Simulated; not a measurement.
```yaml
atoms:
  - { symbol: C, position_ang: [-0.4737, -0.1214, -0.7644] }
  - { symbol: F, position_ang: [1.9124, -1.4998, 0.0753] }
  - { symbol: O, position_ang: [-1.1511, -0.6104, -1.5210] }
  - { symbol: Sn, position_ang: [1.6134, 0.2928, 0.8751] }
  - { symbol: H, position_ang: [2.1054, 1.1976, -0.6102] }
```

Geometry: B3LYP-D3(BJ)/def2-SVP; core potentials replace the inner electrons of Sn.

Method: isolated molecule in a Gaussian basis; Kohn-Sham density functional theory, functional PBE0.

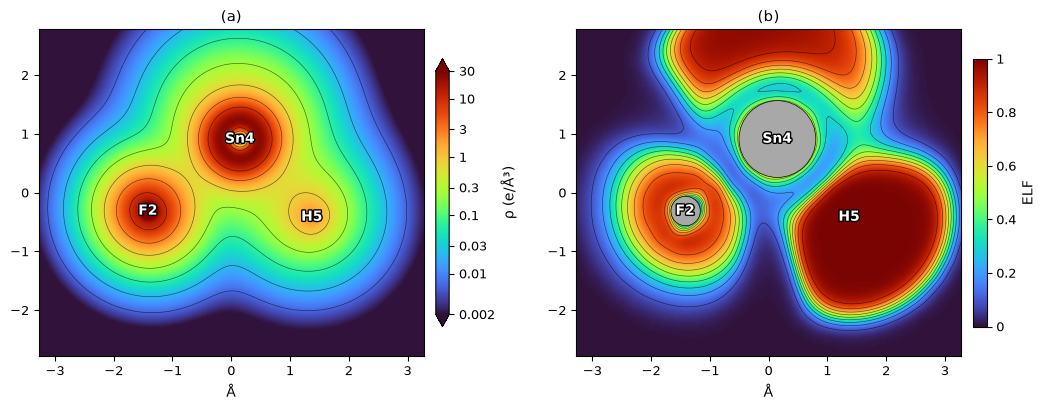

CHFOSn. (a) electron density; (b) ELF on the plane of atoms F2, Sn4 and H5. Grey discs cover the atomic cores in the ELF map.

What do the fields say about this system?

Answer. The plane passes through F, Sn and H nuclei.
Sn–F (1.99 Å): ρ at the midpoint is about 0.71 e/Å³; the ELF peaks at about 0.85 in the valence shell of F, 0.5 Å from its nucleus, and drops to about 0.15 between the two atoms.
Sn–H (1.81 Å): ρ is about 0.92 e/Å³ halfway; the ELF climbs to about 1 towards the hydrogen.
The ELF also peaks beside F2, away from the bonds: lone-pair regions.

Cost: the run behind this (5 atoms in its input) took 6 s of wall time on one thread of Intel Xeon Platinum 8375C (Ice Lake). Launch command: `dft run input.yaml --threads 1 --pin off --max-ram 2610MiB --events-out events.jsonl --progress --plain --runs-dir runs`. The host was shared, and the program was a development build.
